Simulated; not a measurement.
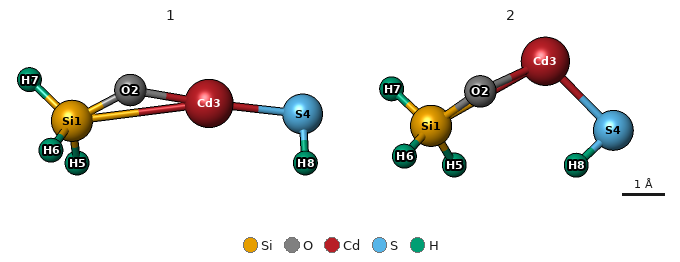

Two geometries of CdSiH4SO, drawn at one scale. One is the start of a relaxation, the other its converged end. The picture is a ball-and-stick view, seen face on.

Method: RKS PBE0-D4/def2-TZVP. (force threshold 0.005 eV/Å; at most 150 steps)

Which geometry has the lower energy?

Answer. Structure 1 is the relaxed one. The start comes from GFN2-xTB. After 23 accepted moves (31 points after the start) the energy has fallen by 1.075 eV. Largest force component: 0.94 eV/Å at the start, 0.0026 eV/Å at the end. The line search rejected the trial steps at points 14, 16, 18, 19, 25, 26, 29, 30 of the run, counted from 0. The forces were under the threshold at step 15 (counted from 0), but the run went on from there. H8 moves most after the best rigid fit: 1.68 Å. By element the largest moves are H 1.68 Å, Cd 1.04 Å, S 0.81 Å, O 0.49 Å, Si 0.48 Å. Near-neighbour distances that change, for instance: Si1–Cd3 3.184 → 3.336 Å, Cd3–S4 2.354 → 2.313 Å, O2–Cd3 1.992 → 1.962 Å, Si1–H6 1.462 → 1.492 Å. Among the angles between lasting bonds that change: O2–Cd3–S4 110.1° → 176.8°, Si1–O2–Cd3 124.5° → 136.9°, Cd3–S4–H8 86.3° → 93.4°. Cost: 84 s on 4 threads of Arm Neoverse V2, on a shared host.
